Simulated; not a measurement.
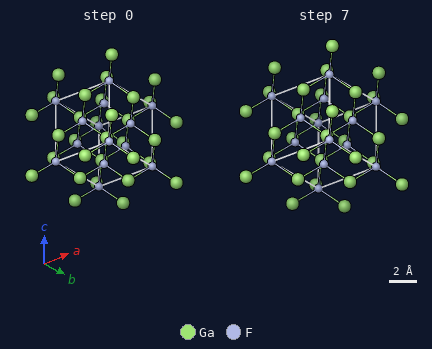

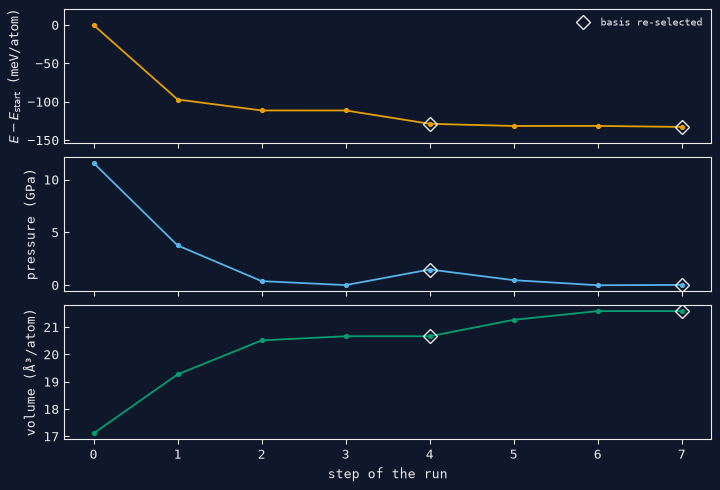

First and last geometry of a relaxation of crystalline GaF (a generated structure, set up in F-43m), with the history of the run. The picture is a ball-and-stick view of the conventional cell (4 times the calculation's cell), seen from a free direction. Lengths and directions refer to the drawn axes.

The run lets cell and atoms move.

Theory: Kohn-Sham DFT of a periodic cell, HSEsol, built-in PAW.

Input file:
```yaml
crystal:
  lattice:
    - [0.0, 2.57696028, 2.57696028]
    - [2.57696028, 0.0, 2.57696028]
    - [2.57696028, 2.57696028, 0.0]
  atoms:
    - { symbol: Ga, position: [0.25, 0.25, 0.25] }
    - { symbol: F, position: [0.0, 0.0, 0.0] }
hamiltonian:
  xc:
    exchange: hjs_pbesol
    correlation: pbesol
    exx: { coeff: 0.25, omega: 0.207 }
  pseudopotentials: { kind: paw }
kpoints:
  mp_grid: { grid: [5, 5, 5] }
scf:
  occupations: { method: fermi_dirac, width: 0.05 }
output:
  forces: true
  stress: true
  eigenvalues: true
relax:
  f_tol: 0.01
  max_steps: 40
  cell: { stress_tol: 0.05 }
```

Read the history and describe the run.

Answer. It converged. The atoms keep their places relative to the cell (all moves are under 0.005 Å). Cell: a = b = c 5.154 → 5.569 Å (+8.0 %). Volume +26.1 %. Among the contacts that change: F–Ga 2.232 → 2.411 Å. The space group stays F-43m (No. 216). After 5 accepted moves (7 points after the start) the energy has fallen by 133 meV per atom. All forces vanish by symmetry, so only the cell relaxes. Pressure: 11.59 GPa at the start and 0.02 GPa at the end. The SCF was repeated twice at an unchanged geometry on a basis and grid sized afresh for the cell, which shifted the energy by 17.4 meV per atom at most. The run took 95 s on 1 × NVIDIA H100 80GB HBM3 with 2 threads of AMD EPYC 7R13 Processor (Zen 3) (shared host), peak memory 1.8 GiB.
